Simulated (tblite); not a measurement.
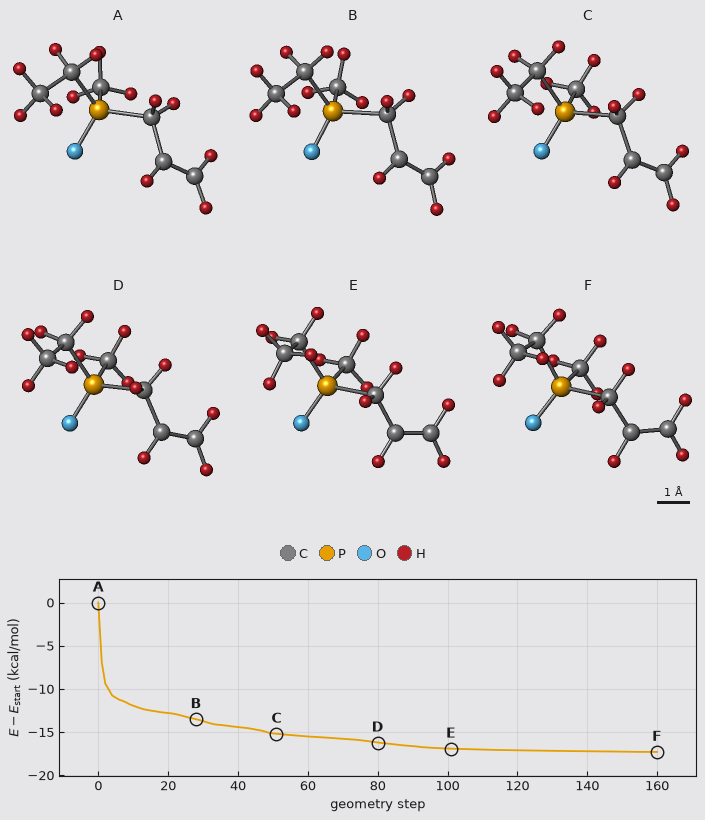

Frames of a relaxation of C6H13OP, marked on the history of the run. The picture is a ball-and-stick view, seen from a free direction.

Method: GFN2-xTB geometry optimisation, gas phase (tblite 0.8.0). 

> Describe the path.

The energy falls by 17.3 kcal/mol in 160 geometry steps. The largest move after the best rigid fit is that of an H atom, 1.52 Å. By element the largest moves are H 1.52 Å, C 0.68 Å, O 0.38 Å, P 0.33 Å. Some distances before and after: O–P 1.537 → 1.468 Å, C–P 1.783 → 1.851 Å, C–H 1.132 → 1.085 Å, C–H 1.110 → 1.079 Å. Among the angles between lasting bonds that change: C–C–C 116.6° → 124.5°, C–C–P 114.4° → 107.0°, P–C–H 105.4° → 112.3°. Groups turn about C–P by about 55°, C–P by about 40°, C–P by about 30°. Cost: 1.3 s on 1 thread of Arm Neoverse V1, on a shared host. From step 0 to 28: an H atom moves most (0.35 Å), energy −13.5 kcal/mol. From step 28 to 51: an H atom moves most (0.53 Å), energy −1.69 kcal/mol. From step 51 to 80: an H atom moves most (0.48 Å), energy −1.02 kcal/mol. From step 80 to 101: an H atom moves most (0.47 Å), energy −0.70 kcal/mol. From step 101 to 160: an H atom moves most (0.28 Å), energy −0.38 kcal/mol.

```json
{"step": "0", "E − E(0), kcal/mol": "0.00"}
{"step": "1", "E − E(0), kcal/mol": "-6.92"}
{"step": "2", "E − E(0), kcal/mol": "-9.37"}
{"step": "3", "E − E(0), kcal/mol": "-10.07"}
{"step": "4", "E − E(0), kcal/mol": "-10.76"}
{"step": "5", "E − E(0), kcal/mol": "-11.00"}
{"step": "6", "E − E(0), kcal/mol": "-11.24"}
{"step": "7", "E − E(0), kcal/mol": "-11.38"}
{"step": "8", "E − E(0), kcal/mol": "-11.56"}
{"step": "9", "E − E(0), kcal/mol": "-11.78"}
{"step": "10", "E − E(0), kcal/mol": "-11.94"}
{"step": "18", "E − E(0), kcal/mol": "-12.69"}
{"step": "26", "E − E(0), kcal/mol": "-13.31"}
{"step": "34", "E − E(0), kcal/mol": "-14.13"}
{"step": "42", "E − E(0), kcal/mol": "-14.48"}
{"step": "49", "E − E(0), kcal/mol": "-15.09"}
{"step": "57", "E − E(0), kcal/mol": "-15.40"}
{"step": "65", "E − E(0), kcal/mol": "-15.62"}
{"step": "73", "E − E(0), kcal/mol": "-15.84"}
{"step": "81", "E − E(0), kcal/mol": "-16.25"}
{"step": "89", "E − E(0), kcal/mol": "-16.58"}
{"step": "97", "E − E(0), kcal/mol": "-16.84"}
{"step": "105", "E − E(0), kcal/mol": "-16.97"}
{"step": "113", "E − E(0), kcal/mol": "-17.05"}
{"step": "121", "E − E(0), kcal/mol": "-17.09"}
{"step": "128", "E − E(0), kcal/mol": "-17.14"}
{"step": "136", "E − E(0), kcal/mol": "-17.19"}
{"step": "144", "E − E(0), kcal/mol": "-17.22"}
{"step": "152", "E − E(0), kcal/mol": "-17.28"}
{"step": "160", "E − E(0), kcal/mol": "-17.29"}
```
